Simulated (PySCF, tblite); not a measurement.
# C16H16O3S: electronic excitations, NMR shifts

Aim: compute the electronic excitations, NMR shifts of C16H16O3S (`CC(C)(C(=O)c1ccccc1)S(=O)(=O)c1ccccc1`).

Programs: tblite 0.8.0 and PySCF 2.14.0, with routines of our own; each step states its level. All values are computed. Atoms count from 0.

## 1. The starting structure

36 atoms, charge 0, multiplicity 1; geometry from: force field, distance geometry or constructed start.

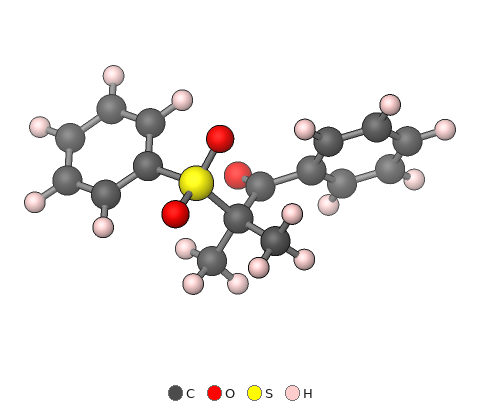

The starting geometry (carbon dark grey, oxygen red, sulfur yellow, hydrogen pink).

## 2. Geometry optimisation with GFN2-xTB

What the job is given:

```
{"job": {"kind": "relax", "xc": "GFN2-xTB", "basis": "xTB"}, "charge": 0, "multiplicity": 1}
C     -1.161300    -2.128300    -0.699100
C     -0.194000    -1.179100     0.020600
C      0.223800    -1.878800     1.341600
C     -0.791900     0.181900     0.377900
O     -0.279800     0.921600     1.223700
C     -2.083900     0.627200    -0.196200
C     -3.123600     0.915700     0.692600
C     -4.353700     1.348900     0.209600
C     -4.542200     1.503400    -1.164700
C     -3.501200     1.242700    -2.047500
C     -2.263600     0.809500    -1.568100
S      1.243300    -0.912100    -1.024000
O      0.864800    -0.022500    -2.105800
O      1.809100    -2.213000    -1.350600
C      2.477900    -0.053700    -0.064400
C      2.509100     1.338900    -0.049400
C      3.509800     2.001600     0.660600
C      4.481800     1.265200     1.341000
C      4.466700    -0.124400     1.308200
C      3.473600    -0.794000     0.597100
H     -1.397800    -1.783000    -1.710700
H     -0.740500    -3.130000    -0.799700
H     -2.107500    -2.221200    -0.144600
H      0.726400    -2.830700     1.149400
H     -0.661400    -2.083700     1.960700
H      0.882800    -1.260700     1.950600
H     -2.975800     0.810300     1.768000
H     -5.168800     1.568100     0.898800
H     -5.503800     1.848200    -1.547200
H     -3.641400     1.387300    -3.114300
H     -1.453800     0.641200    -2.276400
H      1.760600     1.920200    -0.589700
H      3.528400     3.086700     0.681500
H      5.262600     1.787200     1.900200
H      5.238400    -0.689200     1.822300
H      3.480700    -1.879500     0.552800
```

The run is started by

```
OMP_NUM_THREADS=1 python large_run.py task.json out
```

The driver reads the jobs from task.json and runs them one after another.

Standard output:

```text
step      E/eV     max force
  0   -1573.19123    2.040
  1   -1573.30433    1.768
  2   -1573.36592    0.734
  3   -1573.39447    0.385
  4   -1573.40951    0.280
  5   -1573.42288    0.163
  6   -1573.43037    0.186
  7   -1573.43773    0.210
  8   -1573.44359    0.189
  9   -1573.44793    0.114
 10   -1573.45154    0.122
 11   -1573.45562    0.141
 12   -1573.46040    0.141
 13   -1573.46488    0.136
 14   -1573.46827    0.102
 15   -1573.47038    0.083
 16   -1573.47116    0.055
 17   -1573.47276    0.082
 18   -1573.47327    0.076
 19   -1573.47411    0.054
 20   -1573.47475    0.074
 21   -1573.47528    0.063
 22   -1573.47603    0.064
 23   -1573.47673    0.075
 24   -1573.47737    0.069
 25   -1573.47803    0.071
 26   -1573.47872    0.084
 27   -1573.47940    0.084
 28   -1573.48008    0.054
 29   -1573.48084    0.073
 30   -1573.48169    0.092
 31   -1573.48253    0.081
 32   -1573.48322    0.057
 33   -1573.48382    0.058
 34   -1573.48445    0.069
 35   -1573.48517    0.078
 36   -1573.48589    0.081
 37   -1573.48648    0.056
 38   -1573.48695    0.042
 39   -1573.48737    0.054
 40   -1573.48778    0.040
 41   -1573.48818    0.050
 42   -1573.48855    0.034
 43   -1573.48888    0.043
 44   -1573.48923    0.041
 45   -1573.48959    0.060
 46   -1573.48997    0.055
 47   -1573.49032    0.038
 48   -1573.49068    0.038
 49   -1573.49100    0.045
 50   -1573.49125    0.046
 51   -1573.49141    0.024
 52   -1573.49152    0.023
 53   -1573.49160    0.023
 54   -1573.49170    0.030
 55   -1573.49180    0.025
 56   -1573.49189    0.016
```

The steps of the relaxation:

| step | energy from step 0 (eV) | largest force (eV/Å) |
| --- | --- | --- |
| 0 | 0.0000 | 2.0401 |
| 1 | -0.1131 | 1.7682 |
| 2 | -0.1747 | 0.7342 |
| 3 | -0.2032 | 0.3854 |
| 4 | -0.2183 | 0.2798 |
| 5 | -0.2317 | 0.1632 |
| 6 | -0.2391 | 0.1864 |
| 7 | -0.2465 | 0.2107 |
| 8 | -0.2524 | 0.1893 |
| 12 | -0.2692 | 0.1411 |
| 16 | -0.2799 | 0.0554 |
| 20 | -0.2835 | 0.0744 |
| 24 | -0.2861 | 0.0689 |
| 28 | -0.2889 | 0.0548 |
| 32 | -0.2920 | 0.0568 |
| 36 | -0.2947 | 0.0804 |
| 40 | -0.2966 | 0.0400 |
| 44 | -0.2980 | 0.0418 |
| 48 | -0.2995 | 0.0375 |
| 52 | -0.3003 | 0.0229 |
| 53 | -0.3004 | 0.0233 |
| 54 | -0.3005 | 0.0298 |
| 55 | -0.3006 | 0.0241 |
| 56 | -0.3007 | 0.0161 |

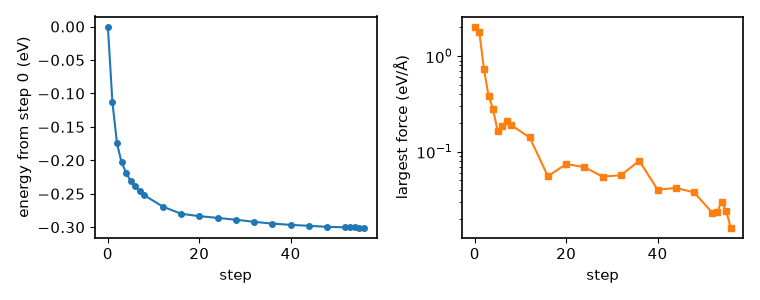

Energy and largest force along the relaxation.

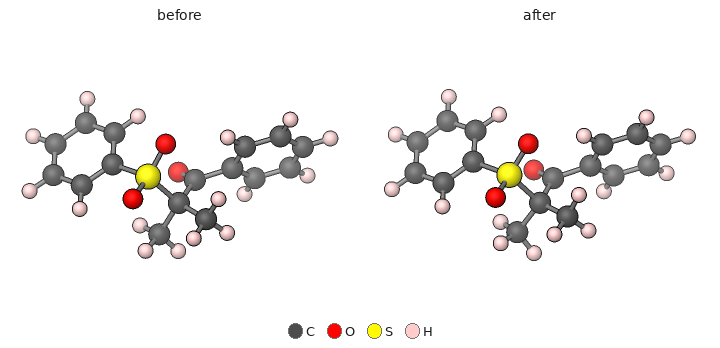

Before and after, at one scale.

Close pairs (by a distance rule), those that changed most:

```csv
bond,before (Å),after (Å),change (Å)
C1–S11,1.797,1.871,+0.075
C1–C2,1.552,1.520,-0.033
C14–C19,1.406,1.382,-0.024
C3–O4,1.235,1.213,-0.022
C1–C3,1.529,1.509,-0.020
C0–C1,1.534,1.516,-0.018
S11–O13,1.456,1.439,-0.017
C15–H31,1.091,1.078,-0.013
```

The next job starts from the end point, and lists it.

## 3. Electronic excitations: TDA PBE0/6-31G*

What the job is given:

```
{"job": {"kind": "uv", "basis": "6-31G*", "grid": 1, "kgrid": 0, "vcut": 1.5, "nstates": 6, "ntriplets": 2, "tda": true, "delta": ["ip_vertical"], "pop": true, "xc": "PBE0"}, "charge": 0, "multiplicity": 1}
C     -1.228726    -2.074608    -0.666273
C     -0.273988    -1.196418     0.118238
C      0.289415    -1.899264     1.341994
C     -0.751126     0.194079     0.456643
O     -0.118102     0.884935     1.226874
C     -2.028773     0.652752    -0.149831
C     -3.092389     0.936108     0.701503
C     -4.310526     1.333399     0.180728
C     -4.465942     1.477578    -1.187583
C     -3.396101     1.235490    -2.033749
C     -2.179458     0.819740    -1.522821
S      1.185225    -0.921389    -1.020468
O      0.749105    -0.090178    -2.112173
O      1.694061    -2.226160    -1.351880
C      2.448811    -0.044950    -0.092472
C      2.460816     1.335779    -0.086393
C      3.442412     1.994418     0.636066
C      4.395139     1.267837     1.332750
C      4.381131    -0.118155     1.304825
C      3.400331    -0.781398     0.587269
H     -1.429846    -1.648891    -1.645659
H     -0.768080    -3.049963    -0.810007
H     -2.171031    -2.197941    -0.133810
H      0.939731    -2.710796     1.023435
H     -0.520017    -2.313051     1.942582
H      0.856106    -1.199473     1.953953
H     -2.958988     0.830721     1.768015
H     -5.137086     1.534168     0.845660
H     -5.417057     1.788317    -1.593554
H     -3.509428     1.366133    -3.099497
H     -1.336995     0.649698    -2.175971
H      1.715297     1.873518    -0.648936
H      3.465593     3.073434     0.654280
H      5.157653     1.784174     1.897100
H      5.133906    -0.680381     1.836982
H      3.372578    -1.857510     0.526858
```

With the program's defaults for keys left out, this is: TDA PBE0/6-31G*, vertical, gas phase, core orbitals frozen in the response, virtual orbitals cut by energy.

Standard output:

```text
start: PBE on a coarse grid of 30286 points
cycle   1  E = -1241.5978887504  dE =  3.760e+00  |g| = 1.600e+00  |ddm| = 6.529e+00
cycle   2  E = -1238.7638281122  dE =  2.834e+00  |g| = 4.067e+00  |ddm| = 6.145e+00
cycle   3  E = -1242.0077599256  dE = -3.244e+00  |g| = 6.891e-01  |ddm| = 5.222e+00
cycle   4  E = -1242.1170152559  dE = -1.093e-01  |g| = 2.750e-01  |ddm| = 1.101e+00
cycle   5  E = -1242.1291177059  dE = -1.210e-02  |g| = 1.661e-01  |ddm| = 3.936e-01
cycle   6  E = -1242.1355724728  dE = -6.455e-03  |g| = 3.801e-02  |ddm| = 1.918e-01
cycle   7  E = -1242.1358627158  dE = -2.902e-04  |g| = 1.435e-02  |ddm| = 4.877e-02
cycle   8  E = -1242.1359063371  dE = -4.362e-05  |g| = 6.319e-03  |ddm| = 1.915e-02
final grid: 130944 points
cycle   9  E = -1241.9954508585  dE = -8.967e-03  |g| = 9.697e-02  |ddm| = 7.303e-01
cycle  10  E = -1241.9904869711  dE =  4.964e-03  |g| = 1.859e-01  |ddm| = 2.777e-01
cycle  11  E = -1241.9974638610  dE = -6.977e-03  |g| = 1.964e-02  |ddm| = 1.833e-01
cycle  12  E = -1241.9975490880  dE = -8.523e-05  |g| = 6.287e-03  |ddm| = 2.275e-02
cycle  13  E = -1241.9975582686  dE = -9.181e-06  |g| = 2.076e-03  |ddm| = 8.033e-03
cycle  14  E = -1241.9975553671  dE =  2.901e-06  |g| = 6.506e-04  |ddm| = 2.672e-03
cycle  15  E = -1241.9975561617  dE = -7.946e-07  |g| = 2.738e-04  |ddm| = 9.588e-04
cycle  16  E = -1241.9975576063  dE = -1.445e-06  |g| = 5.951e-05  |ddm| = 3.642e-04
converged SCF energy = -1241.9975576063
Vertical ionisation energy (delta-SCF) = 8.6108 eV   <S^2> = 0.759

Static polarisability (au): isotropic 177.951, principal 138.062 152.977 242.815

Singlet excitations
state   eV       nm        f      main configurations
  1   3.9795    311.6   0.00207   H->L 0.63, H-2->L 0.13
  2   5.0059    247.7   0.09838   H-1->L 0.73, H->L 0.12
  3   5.0348    246.3   0.06737   H-2->L 0.65, H-1->L 0.12, H->L 0.09
  4   5.3592    231.3   0.01188   H-3->L 0.62
  5   5.4704    226.6   0.01683   H->L+1 0.67, H-2->L+1 0.11, H-3->L 0.08
  6   5.5189    224.7   0.00654   H-4->L 0.81, H-3->L 0.13

Triplet excitations (Tamm-Dancoff, eV): 3.3623 4.0066
```

It took 80 s on 1 thread of AMD EPYC 9R45, shared host; peak memory 0.67 GiB.

The orbitals next to the gap, with their largest atomic shares:

| orbital | eV | atoms |
| --- | --- | --- |
| HOMO−4 | -7.70 | C14 26 %, C17 23 %, O13 10 % |
| HOMO−3 | -7.57 | C19 24 %, C16 24 %, C15 18 % |
| HOMO−2 | -7.40 | C9 19 %, C6 19 %, C5 10 % |
| HOMO−1 | -7.32 | C7 28 %, C10 28 %, C5 8 % |
| HOMO | -7.17 | O4 37 %, C5 17 %, C8 13 % |
| LUMO | -1.32 | C3 32 %, O4 23 %, S11 6 % |
| LUMO+1 | -0.79 | C17 25 %, C14 21 %, C15 12 % |
| LUMO+2 | -0.24 | C18 24 %, C16 23 %, C15 23 % |
| LUMO+3 | -0.05 | C9 30 %, C6 29 %, C7 16 % |

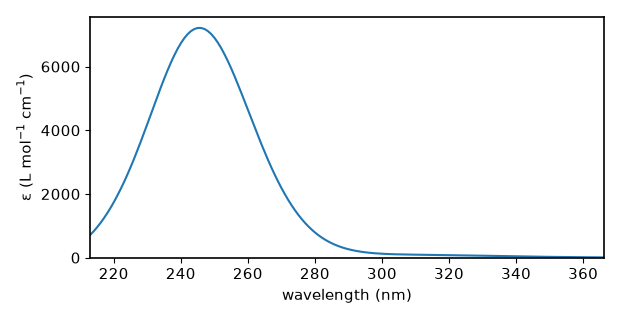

Absorption spectrum: each of the 6 states is a Gaussian band of 0.4 eV half-width at 1/e. Beyond the last state computed it falls off for lack of states.

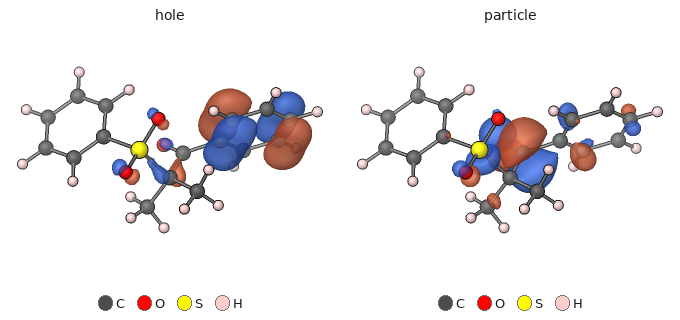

Leading natural transition orbitals of singlet state 2: the electron leaves the hole (left) for the particle orbital (right).

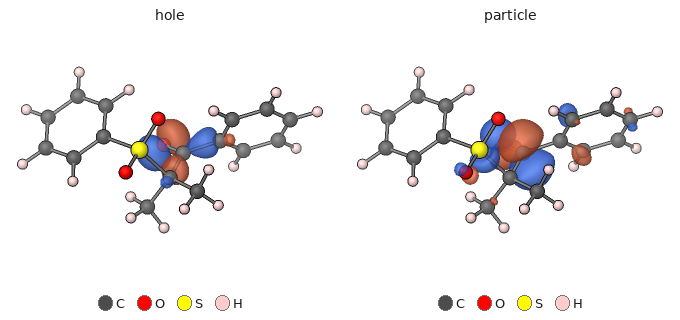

Leading natural transition orbitals of singlet state 1: the electron leaves the hole (left) for the particle orbital (right).

Further results of this job:

```
           property  computed
  dipole moment (D)      3.05
polarisability (Å³)     26.37
 HOMO–LUMO gap (eV)      5.85
      −ε(HOMO) (eV)      7.17
```

The fields below are evaluated on a grid from the run's orbitals.

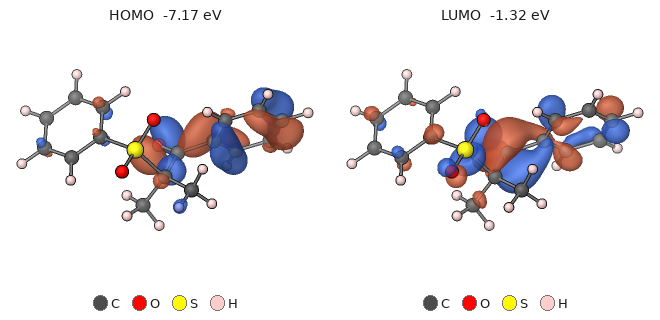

PBE0/6-31G* orbitals near the gap, drawn at the value that encloses 70 % of each; the two colours are the two signs.

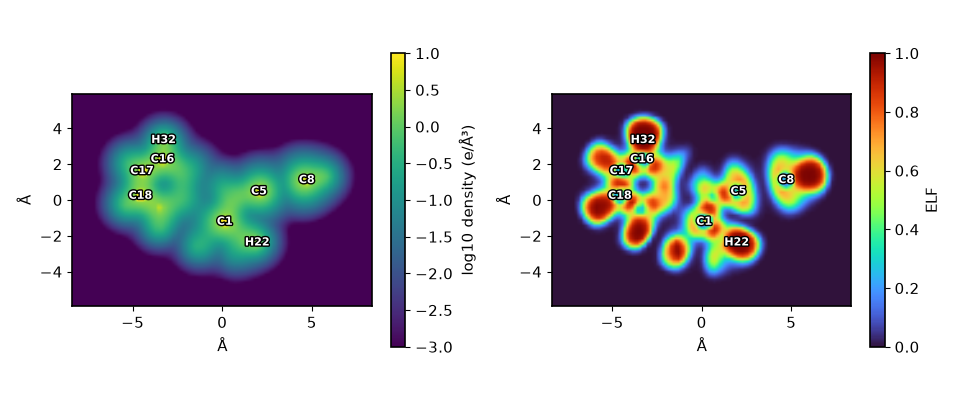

Density (left) and ELF (right) in a plane through or near 8 of the atoms.

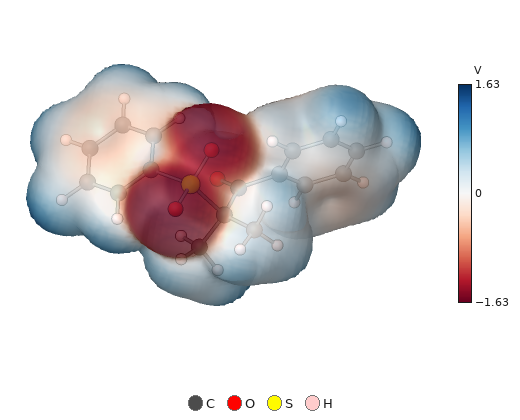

The potential that a unit positive charge feels on the 0.002 e/bohr³ surface, from -1.63 V near O13 to 1.07 V near H33.

(Continued in part 2 of 2.)
